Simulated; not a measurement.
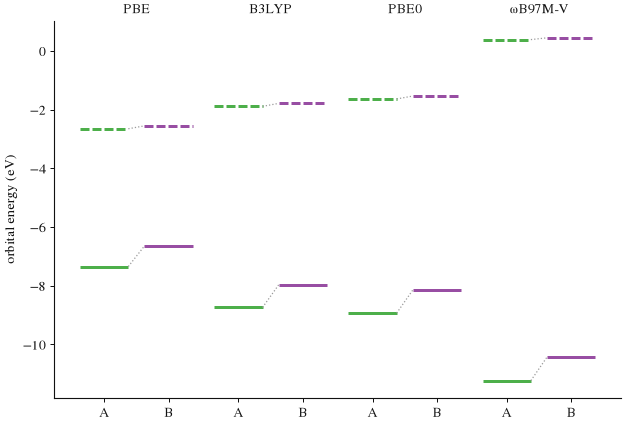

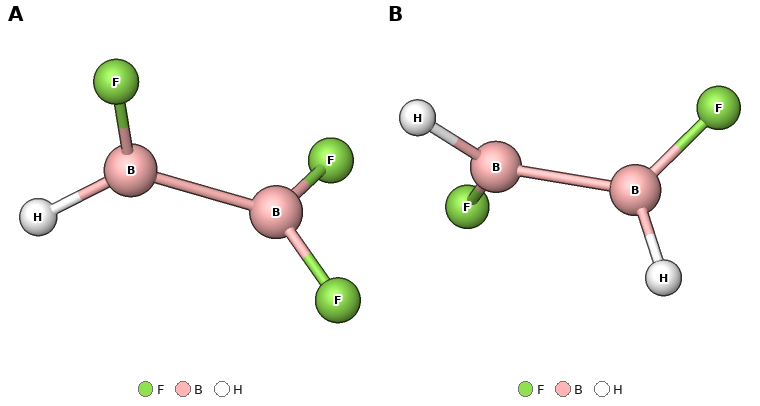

One change: A, B₂HF₃ (SMILES FBB(F)F), becomes B, B₂H₂F₂ (SMILES FBBF). F on B is replaced by H. HOMO (solid) and LUMO (dashed) computed in def2-TZVPP at PBE0-D4/def2-TZVP geometries, both minima by their frequencies, gas phase. Empty levels above zero depend strongly on the basis.

What does the change do to HOMO and LUMO?

Answer. PBE: the HOMO rises by 0.70 eV, the LUMO rises by 0.10 eV, and the separation goes from 4.69 to 4.09 eV. B3LYP: the HOMO rises by 0.77 eV, the LUMO rises by 0.10 eV, and the separation goes from 6.85 to 6.18 eV. PBE0: the HOMO rises by 0.79 eV, the LUMO rises by 0.10 eV, and the separation goes from 7.29 to 6.61 eV. ωB97M-V: the HOMO rises by 0.80 eV, the LUMO rises by 0.06 eV, and the separation goes from 11.62 to 10.87 eV.

Do the functionals agree on the effect?

Answer. They agree on the direction for both levels; the HOMO shift lies between 0.70 and 0.80 eV and the LUMO shift between 0.06 and 0.10 eV, while the separations themselves differ by up to 6.9 eV between functionals.

Caveats: one conformer of each flexible molecule.
